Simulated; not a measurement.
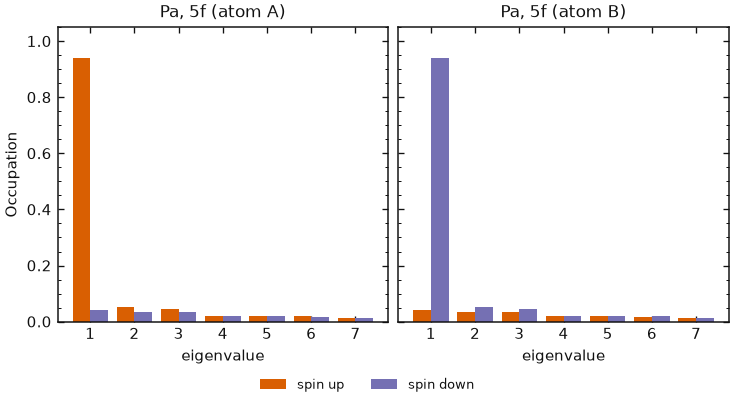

Eigenvalues of the local occupation matrix of the f shell, one panel for each unlike atom (Löwdin-orthogonalised atomic projectors).

Structure: PaSi, space group Fm-3m, 4 atoms in the cell, rocksalt type; a = 4.17 Å, b = 7.22 Å, c = 8.34 Å, α = 30.00°, β = 60.00°, γ = 54.74°.

Computed with an electronic-structure code: DFT PBE+U, scalar-relativistic, plane waves, PAW, Ueff = 3 eV on Pa f, spin-polarised, 4×4×4 k mesh.

**What configuration do these occupations show?**

Counting eigenvalues over 0.6 as filled, Pa (atom A) has 1 filled f state (f¹), 1 up and 0 down; the eigenvalues sum to 1.3; Pa (atom B) has 1 filled f state (f¹), 0 up and 1 down; the eigenvalues sum to 1.3. The small eigenvalues come from mixing with neighbours' orbitals.

The run may have settled in a state above the lowest, so this need not be the ground state. The structure was built from a prototype or by substitution, so it need not be a known phase. The k mesh is coarse for this system. Spin-orbit coupling is left out, which matters for Pa.

Timing: the PBE+U single point behind this (4 atoms in its input) took 3.1 min of wall time on 2 threads (processor not recorded). The program was a development build.
